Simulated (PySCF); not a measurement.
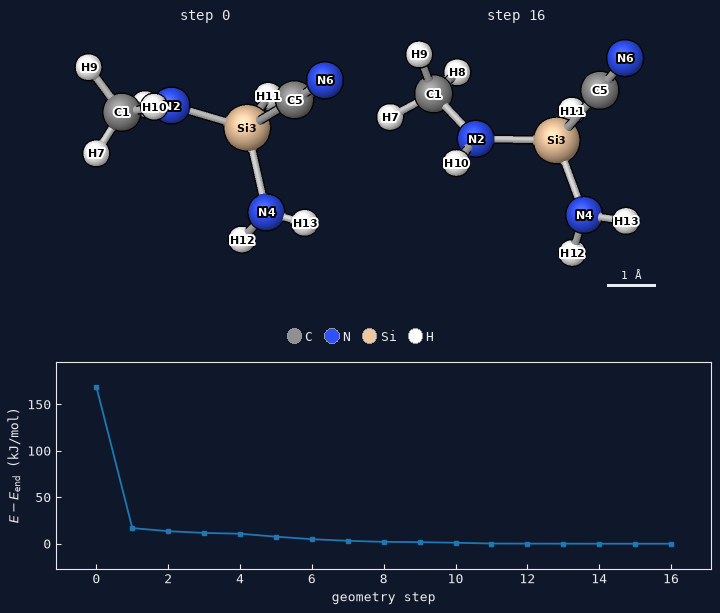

First and last geometry of a relaxation of C₂H₇N₃Si, with the history of the run. The picture is a ball-and-stick view, seen at a tilt.

The start comes from GFN2-xTB. Its atoms were then displaced at random by about 0.03 Å.

Level of theory: PySCF 2.14.0, density-fitted response routines, PBE0-D3(BJ)/def2-SVP geometry optimisation, gas phase. 

### Read the history and describe the run.

It converged. After 16 geometry steps the energy has fallen by 168.9 kJ/mol. H10 moves most after the best rigid fit: 1.27 Å. By element the largest moves are H 1.27 Å, N 0.74 Å, C 0.40 Å, Si 0.27 Å. Some distances before and after: N4–H13 0.850 → 1.013 Å, Si3–N4 1.833 → 1.711 Å, C1–H9 1.192 → 1.105 Å, C1–H7 1.021 → 1.103 Å. Among the angles between lasting bonds that change: Si3–N4–H12 112.3° → 121.7°, N2–Si3–C5 105.7° → 114.7°, N2–C1–H9 105.0° → 113.4°. The run took 2.6 min on 1 thread of Arm Neoverse N1 (shared host).

```csv
step,"E − E(0), kJ/mol"
0,0.00
1,-152.09
2,-155.40
3,-157.30
4,-158.15
5,-161.33
6,-164.03
7,-165.78
8,-166.93
9,-167.21
10,-167.85
11,-168.70
12,-168.82
13,-168.86
14,-168.90
15,-168.92
16,-168.93
```
